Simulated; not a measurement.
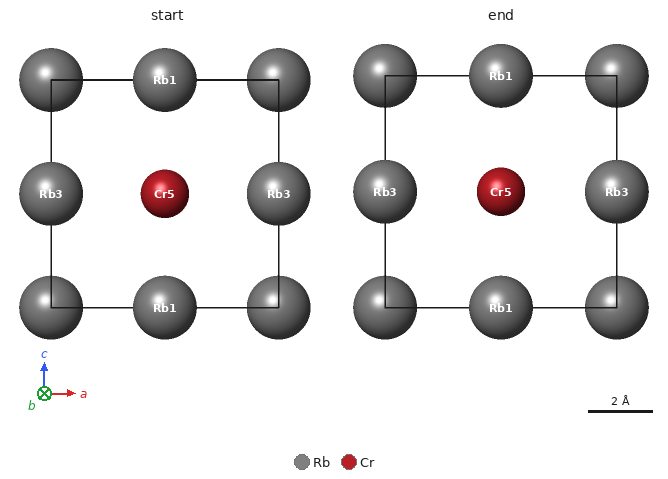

The structure of a crystal of RbCr (built on the random type) before (left) and after (right) a relaxation, at one scale.

The picture is a spheres-only view of the cell of the calculation, seen along the b axis.

Case: random cell with space group Pm-3m (No. 221).

Level of theory: DFT PBE, scalar-relativistic, plane waves, PAW. Set-up: plane-wave cutoff 420 eV; k-point mesh 6 × 6 × 6; occupations gaussian; smearing width 0.1 eV; collinear spin; cell and atoms relaxed; force threshold 0.01 eV/Å; at most 80 steps.

Q: What changed between the two?

A: No atom moves by more than 0.005 Å relative to the cell. The volume changes by +5.6 %, with a = b = c 7.204 → 7.336 Å (+1.8 %). Among the contacts that change: Cr–Rb 3.602 → 3.668 Å. The space group stays Pm-3m (No. 221). Over 2 accepted moves (3 points after the start) the energy falls by 2.5 meV per atom. All forces vanish by symmetry, so only the cell relaxes. Pressure: 0.23 GPa at the start and 0.02 GPa at the end. The SCF was repeated once at an unchanged geometry on a basis and grid sized afresh for the cell, which shifted the energy by 0.2 meV per atom at most. The run may lie on a higher electronic state than the lowest, so the end point isn't shown to be the ground-state structure. The run took 2.4 min on 1 thread of Intel(R) Xeon(R) 6975P-C (Granite Rapids) (shared host), peak memory 1 GiB.
